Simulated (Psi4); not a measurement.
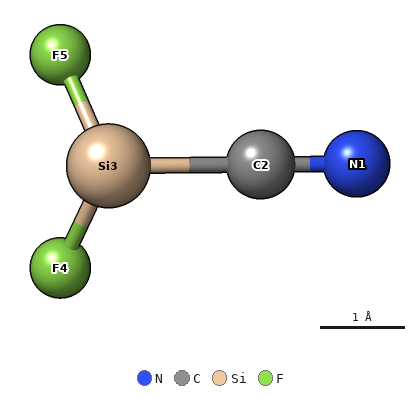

The structure as given in the input (ball-and-stick view, seen on its broad side; atoms are numbered from 1 in the order of the input). Bond lengths as drawn: C–N 1.15 Å, C–Si 1.83 Å and F–Si 1.57 Å.

# CF2NSi: geometry relaxation (part 1 of 3)

- system: CF2NSi, multiplicity 2
- method: MP2/def2-SVP, UHF (Psi4 1.11)

The run did not end well.

## The input (input.in)
```
memory 1.6 GB

molecule {
  0 2
  N      1.925400    -1.092200     1.077400
  C      1.030100    -0.609300     0.540000
  Si    -0.394400     0.176700    -0.290300
  F     -1.487900    -0.920300    -0.527700
  F      0.087600     0.719200    -1.679000
  units angstrom
  symmetry c1
}

set reference uhf
set geom_maxiter 50
set num_frozen_docc 9

optimize("mp2/def2-SVP")
```

Run on 1 thread of Intel Xeon (Granite Rapids), 64 GiB of memory available, shared host.

Launched with:
```bash
psi4 -i input.in -o input.out -n 1
```

## Output
```
Psi4 1.11 release

gradient() will perform analytic gradient computation.
    For method 'MP2', SCF Algorithm Type (re)set to DISK_DF.

   => Loading Basis Set <=

    Name: DEF2-SVP
    Role: ORBITAL
    Keyword: BASIS

         ---------------------------------------------------------
                                   SCF
                              UHF Reference
                        1 Threads,   1525 MiB Core
         ---------------------------------------------------------

  ==> Geometry <==

    Molecular point group: c1
    Full point group: C1

    Geometry (in Angstrom), charge = 0, multiplicity = 2:

       Center              X                  Y                   Z               Mass
    ------------   -----------------  -----------------  -----------------  -----------------
         N            1.907078479918    -0.858632276600     1.387027688443    14.003074004430
         C            1.011778479918    -0.375732276600     0.849627688443    12.000000000000
         SI          -0.412721520082     0.410267723400     0.019327688443    27.976926534650
         F           -1.506221520082    -0.686732276600    -0.218072311557    18.998403162730
         F            0.069278479918     0.952767723400    -1.369372311557    18.998403162730

  Running in c1 symmetry.

  Rotational constants: A =      0.24386  B =      0.10245  C =      0.07704 [cm^-1]
  Rotational constants: A =   7310.86094  B =   3071.42846  C =   2309.54519 [MHz]
  Nuclear repulsion =  201.417552178364502

  Charge       = 0
  Multiplicity = 2
  Electrons    = 45
  Nalpha       = 23
  Nbeta        = 22

  ==> Algorithm <==

  SCF Algorithm Type is DISK_DF.
  DIIS enabled.
  MOM disabled.
  Fractional occupation disabled.
  Guess Type is SAD.
  Energy threshold   = 1.00e-10
  Density threshold  = 1.00e-10
  Integral threshold = 1.00e-12

  ==> Primary Basis <==

  Basis Set: DEF2-SVP
    Blend: DEF2-SVP
    Number of shells: 32
    Number of basis functions: 74
    Number of Cartesian functions: 79
    Spherical Harmonics?: true
    Max angular momentum: 2

   => Loading Basis Set <=

    Name: (DEF2-SVP AUX)
    Role: JKFIT
    Keyword: DF_BASIS_SCF

  ==> Integral Setup <==

  ==> DiskDFJK: Density-Fitted J/K Matrices <==

    J tasked:                  Yes
    K tasked:                  Yes
    wK tasked:                  No
    Integrals threads:           1
    Memory [MiB]:             1144
    Algorithm:                Core
    Integral Cache:           SAVE
    Schwarz Cutoff:          1E-12
    Fitting Condition:       1E-10

   => Auxiliary Basis Set <=

  Basis Set: (DEF2-SVP AUX)
    Blend: DEF2-UNIVERSAL-JKFIT
    Number of shells: 138
    Number of basis functions: 434
    Number of Cartesian functions: 523
    Spherical Harmonics?: true
    Max angular momentum: 4

  Minimum eigenvalue in the overlap matrix is 3.9703571541E-03.
  Reciprocal condition number of the overlap matrix is 1.0223579732E-03.
    Using symmetric orthogonalization.

  ==> Pre-Iterations <==

  SCF Guess: Superposition of Atomic Densities via on-the-fly atomic UHF (no occupation information).

   -------------------------
    Irrep   Nso     Nmo
   -------------------------
     A         74      74
   -------------------------
    Total      74      74
   -------------------------

  ==> Iterations <==

                           Total Energy        Delta E     RMS |[F,P]|

   @DF-UHF iter SAD:  -578.58612416325286   -5.78586e+02   0.00000e+00
   @DF-UHF iter   1:  -579.71806181945146   -1.13194e+00   6.81171e-03 ADIIS/DIIS
   @DF-UHF iter   2:  -579.79982652015269   -8.17647e-02   5.35739e-03 ADIIS/DIIS
   @DF-UHF iter   3:  -579.86458911433249   -6.47626e-02   8.96410e-04 ADIIS/DIIS
   @DF-UHF iter   4:  -579.86899437672582   -4.40526e-03   4.39675e-04 ADIIS/DIIS
   @DF-UHF iter   5:  -579.87023328569774   -1.23891e-03   1.37076e-04 ADIIS/DIIS
   @DF-UHF iter   6:  -579.87041572615897   -1.82440e-04   6.64800e-05 DIIS
   @DF-UHF iter   7:  -579.87046365422111   -4.79281e-05   2.68588e-05 DIIS
   @DF-UHF iter   8:  -579.87047410142975   -1.04472e-05   9.57592e-06 DIIS
   @DF-UHF iter   9:  -579.87047556263337   -1.46120e-06   4.47226e-06 DIIS
   @DF-UHF iter  10:  -579.87047593539057   -3.72757e-07   3.03887e-06 DIIS
   @DF-UHF iter  11:  -579.87047618680481   -2.51414e-07   2.41876e-06 DIIS
   @DF-UHF iter  12:  -579.87047636803800   -1.81233e-07   2.18405e-06 DIIS
   @DF-UHF iter  13:  -579.87047664133934   -2.73301e-07   1.90275e-06 DIIS
   @DF-UHF iter  14:  -579.87047703916448   -3.97825e-07   1.48813e-06 DIIS
   @DF-UHF iter  15:  -579.87047724686806   -2.07704e-07   1.26626e-06 DIIS
   @DF-UHF iter  16:  -579.87047736549744   -1.18629e-07   1.08448e-06 DIIS
   @DF-UHF iter  17:  -579.87047750316094   -1.37664e-07   7.54197e-07 DIIS
   @DF-UHF iter  18:  -579.87047758117433   -7.80134e-08   3.64534e-07 DIIS
   @DF-UHF iter  19:  -579.87047759143911   -1.02648e-08   1.77881e-07 DIIS
   @DF-UHF iter  20:  -579.87047759254449   -1.10538e-09   8.73457e-08 DIIS
   @DF-UHF iter  21:  -579.87047759265863   -1.14142e-10   4.86506e-08 DIIS
   @DF-UHF iter  22:  -579.87047759269149   -3.28555e-11   2.09334e-08 DIIS
   @DF-UHF iter  23:  -579.87047759269763   -6.13909e-12   8.20619e-09 DIIS
   @DF-UHF iter  24:  -579.87047759269865   -1.02318e-12   3.34878e-09 DIIS
   @DF-UHF iter  25:  -579.87047759269808    5.68434e-13   1.54794e-09 DIIS
   @DF-UHF iter  26:  -579.87047759269865   -5.68434e-13   1.20325e-09 DIIS
   @DF-UHF iter  27:  -579.87047759269842    2.27374e-13   1.05932e-09 DIIS
   @DF-UHF iter  28:  -579.87047759269876   -3.41061e-13   8.94619e-10 DIIS
   @DF-UHF iter  29:  -579.87047759269865    1.13687e-13   7.56386e-10 DIIS
   @DF-UHF iter  30:  -579.87047759269853    1.13687e-13   6.96561e-10 DIIS
   @DF-UHF iter  31:  -579.87047759269876   -2.27374e-13   6.31070e-10 DIIS
   @DF-UHF iter  32:  -579.87047759269876    0.00000e+00   5.68877e-10 DIIS
   @DF-UHF iter  33:  -579.87047759269853    2.27374e-13   4.57786e-10 DIIS
   @DF-UHF iter  34:  -579.87047759269888   -3.41061e-13   2.68018e-10 DIIS
   @DF-UHF iter  35:  -579.87047759269819    6.82121e-13   1.37592e-10 DIIS
   @DF-UHF iter  36:  -579.87047759269831   -1.13687e-13   6.13613e-11 DIIS
  Energy and wave function converged.

  ==> Post-Iterations <==

   @Spin Contamination Metric:   5.526717685E-03
   @S^2 Expected:                7.500000000E-01
   @S^2 Observed:                7.555267177E-01
   @S   Expected:                5.000000000E-01
   @S   Observed:                5.000000000E-01

    Orbital Energies [Eh]
    ---------------------

    Alpha Occupied:

       1A    -68.910242     2A    -26.331099     3A    -26.331038
       4A    -15.621471     5A    -11.287503     6A     -6.272569
       7A     -4.386958     8A     -4.381267     9A     -4.379706
      10A     -1.633292    11A     -1.612378    12A     -1.243857
      13A     -0.867067    14A     -0.773420    15A     -0.766871
      16A     -0.742847    17A     -0.710248    18A     -0.694863
      19A     -0.687070    20A     -0.593909    21A     -0.524172
      22A     -0.513806    23A     -0.418469

    Alpha Virtual:

      24A      0.088829    25A      0.097950    26A      0.205127
      27A      0.238627    28A      0.252885    29A      0.294894
      30A      0.389917    31A      0.551969    32A      0.561766
      33A      0.630882    34A      0.683613    35A      0.688162
      36A      0.704578    37A      0.758008    38A      0.764173
      39A      0.850225    40A      0.861458    41A      1.000958
      42A      1.035410    43A      1.095190    44A      1.101791
      45A      1.231786    46A      1.425854    47A      1.474044
      48A      1.477524    49A      1.496323    50A      1.584384
      51A      1.593926    52A      1.635142    53A      1.833959
      54A      1.870899    55A      1.879660    56A      1.966023
      57A      2.001057    58A      2.065037    59A      2.566483
      60A      2.567145    61A      2.979297    62A      3.195488
      63A      3.198702    64A      3.381638    65A      3.392253
      66A      3.397361    67A      3.405028    68A      3.413340
      69A      3.507902    70A      3.544093    71A      3.646427
      72A      3.689501    73A      3.891055    74A      3.991528

    Beta Occupied:

       1A    -68.903164     2A    -26.327416     3A    -26.327357
       4A    -15.618373     5A    -11.285823     6A     -6.260804
       7A     -4.376662     8A     -4.375119     9A     -4.366203
      10A     -1.623117    11A     -1.602244    12A     -1.236590
      13A     -0.844443    14A     -0.762600    15A     -0.753552
      16A     -0.719472    17A     -0.694791    18A     -0.686114
      19A     -0.683967    20A     -0.584318    21A     -0.511254
      22A     -0.509023

    Beta Virtual:

      23A      0.011469    24A      0.106319    25A      0.127204
      26A      0.223216    27A      0.268779    28A      0.286274
      29A      0.308723    30A      0.444508    31A      0.570712
      32A      0.587535    33A      0.642677    34A      0.699431
      35A      0.699919    36A      0.747041    37A      0.774637
      38A      0.794914    39A      0.853092    40A      0.874642
      41A      1.014436    42A      1.045747    43A      1.105361
      44A      1.106130    45A      1.234183    46A      1.433394
      47A      1.477141    48A      1.488110    49A      1.500035
      50A      1.595185    51A      1.596624    52A      1.638671
      53A      1.839862    54A      1.869632    55A      1.878851
      56A      1.972578    57A      2.005247    58A      2.069538
      59A      2.573828    60A      2.574481    61A      2.984207
      62A      3.198013    63A      3.204166    64A      3.384703
      65A      3.395239    66A      3.402289    67A      3.410165
      68A      3.416977    69A      3.513509    70A      3.551413
      71A      3.651280    72A      3.693120    73A      3.896841
      74A      3.997416

    Final Occupation by Irrep:
              A
    DOCC [    22 ]
    SOCC [     1 ]
    NA   [    23 ]
    NB   [    22 ]

  @DF-UHF Final Energy:  -579.87047759269831

   => Energetics <=

    Nuclear Repulsion Energy =            201.4175521783645024
    One-Electron Energy =               -1203.8395327808680122
    Two-Electron Energy =                 422.5515030098052307
    Total Energy =                       -579.8704775926983075

  UHF NO Occupations:
  HONO-2 :   21  A 1.9996325
  HONO-1 :   22  A 1.9978659
  HONO-0 :   23  A 1.0000000
  LUNO+0 :   24  A 0.0021341
  LUNO+1 :   25  A 0.0003675
  LUNO+2 :   26  A 0.0000976
  LUNO+3 :   27  A 0.0000746

Computation Completed

Properties will be evaluated at   0.000000,   0.000000,   0.000000 [a0]

Properties computed using the SCF density matrix

 Multipole Moments:

 ------------------------------------------------------------------------------------
     Multipole            Electronic (a.u.)      Nuclear  (a.u.)        Total (a.u.)
 ------------------------------------------------------------------------------------

 L = 1.  Multiply by 2.5417464519 to convert [e a0] to [Debye]
 Dipole X            :         -2.0504667            1.3410094           -0.7094574
 Dipole Y            :          0.9476541           -0.2395274            0.7081267
 Dipole Z            :         -1.4569783            1.4939154            0.0369371
 Magnitude           :                                                    1.0030641

 ------------------------------------------------------------------------------------

	total time  =          2 seconds =       0.03 minutes
  Constructing Basis Sets for DFOCC...

   => Loading Basis Set <=

    Name: (DEF2-SVP AUX)
    Role: RIFIT
    Keyword: DF_BASIS_CC

  Module DFOCC Options:
  ----------------------------------------------------------------------------
  ACTIVE                        => (empty)
  BASIS_RELATIVISTIC            => (empty)
  BENCH                         => (empty)
  CC_DIIS_MAX_VECS              => (empty)
  CC_DIIS_MIN_VECS              => (empty)
  CC_LAMBDA                     => (empty)
  CC_MAXITER                    => (empty)
  CC_TYPE                       => (empty)
  CHOLESKY                      => (empty)
  CHOLESKY_TOLERANCE            => (empty)
  CI_TYPE                       => (empty)
  COMPUT_S2                     => (empty)
  CUBEPROP_BASIS_FUNCTIONS      => (empty)
  CUBEPROP_FILEPATH             => (empty)
  CUBEPROP_ISOCONTOUR_THRESHOLD => (empty)
  CUBEPROP_ORBITALS             => (empty)
  CUBEPROP_TASKS                => (empty)
  CUBIC_BASIS_TOLERANCE         => (empty)
  CUBIC_BLOCK_MAX_POINTS        => (empty)
  CUBIC_GRID_OVERAGE            => (empty)
  CUBIC_GRID_SPACING            => (empty)
  CUTOFF                        => (empty)
  DDX                           => (empty)
  DEBUG                         => (empty)
  DERTYPE                       => FIRST           !
  DF_BASIS_CC                   => (empty)
  DIE_IF_NOT_CONVERGED          => (empty)
  DKH_ORDER                     => (empty)
  DOCC                          => (empty)
  DO_DIIS                       => (empty)
  DO_LEVEL_SHIFT                => (empty)
  DO_SCS                        => FALSE           !
  DO_SOS                        => FALSE           !
  E3_SCALE                      => (empty)
  EKT_IP                        => (empty)
  EXTERNAL_POTENTIAL_SYMMETRY   => (empty)
  E_CONVERGENCE                 => 1e-08           !
  FREEZE_CORE                   => (empty)
  FREEZE_CORE_POLICY            => (empty)
  FROZEN_DOCC                   => (empty)
  FROZEN_UOCC                   => (empty)
  HESS_TYPE                     => (empty)
  INTEGRAL_CUTOFF               => (empty)
  INTEGRAL_PACKAGE              => (empty)
  LEVEL_SHIFT                   => (empty)
  LINEQ_SOLVER                  => (empty)
  LITERAL_CFOUR                 => (empty)
  LS_THC_BASIS_TOLERANCE        => (empty)
  LS_THC_DF                     => (empty)
  LS_THC_PRUNING_SCHEME         => (empty)
  LS_THC_RADIAL_POINTS          => (empty)
  LS_THC_SPHERICAL_POINTS       => (empty)
  LS_THC_S_EPSILON              => (empty)
  LS_THC_WEIGHTS_TOLERANCE      => (empty)
  MAT_NUM_COLUMN_PRINT          => (empty)
  MAX_MOGRAD_CONVERGENCE        => (empty)
  MAX_RADIAL_MOMENT             => (empty)
  MBIS_D_CONVERGENCE            => (empty)
  MBIS_MAXITER                  => (empty)
  MBIS_PRUNING_SCHEME           => (empty)
  MBIS_RADIAL_POINTS            => (empty)
  MBIS_SPHERICAL_POINTS         => (empty)
  MOLDEN_WITH_VIRTUAL           => (empty)
  MOLDEN_WRITE                  => (empty)
  MO_DIIS_NUM_VECS              => (empty)
  MO_MAXITER                    => (empty)
  MO_STEP_MAX                   => (empty)
  MP2_AMP_TYPE                  => (empty)
  MP2_OS_SCALE                  => (empty)
  MP2_SOS_SCALE                 => (empty)
  MP2_SOS_SCALE2                => (empty)
  MP2_SS_SCALE                  => (empty)
  MP2_TYPE                      => (empty)
  MP_TYPE                       => (empty)
  NAT_ORBS                      => FALSE           !
  NUM_FROZEN_DOCC               => 9               !
  NUM_FROZEN_UOCC               => (empty)
  NUM_GPUS                      => (empty)
  OCC_ORBS_PRINT                => (empty)
  OEPROP                        => (empty)
  OO_SCALE                      => (empty)
  OPT_METHOD                    => (empty)
  ORBITAL_OPTIMIZER_PACKAGE     => (empty)
  ORB_OPT                       => FALSE           !
  ORB_RESP_SOLVER               => (empty)
  ORTH_TYPE                     => (empty)
  PARENT_SYMMETRY               => (empty)
  PCG_BETA_TYPE                 => (empty)
  PCG_CONVERGENCE               => (empty)
  PCG_MAXITER                   => (empty)
  PCM                           => (empty)
  PE                            => (empty)
  PPL_TYPE                      => (empty)
  PRINT                         => (empty)
  PRINT_NOONS                   => (empty)
[... cut ...]

  UHF NO Occupations:
  HONO-2 :   21  A 1.9995634
  HONO-1 :   22  A 1.9984442
  HONO-0 :   23  A 1.0000000
  LUNO+0 :   24  A 0.0015558
  LUNO+1 :   25  A 0.0004366
  LUNO+2 :   26  A 0.0001702
  LUNO+3 :   27  A 0.0001324

Computation Completed

Properties will be evaluated at   0.000000,   0.000000,   0.000000 [a0]

Properties computed using the SCF density matrix

 Multipole Moments:
```

Time and hardware: the Psi4 run behind this (5 atoms in its input) lasted 86 s of wall time on one thread of Intel Xeon 6975P-C (Granite Rapids). The machine was shared, so the time is rough.
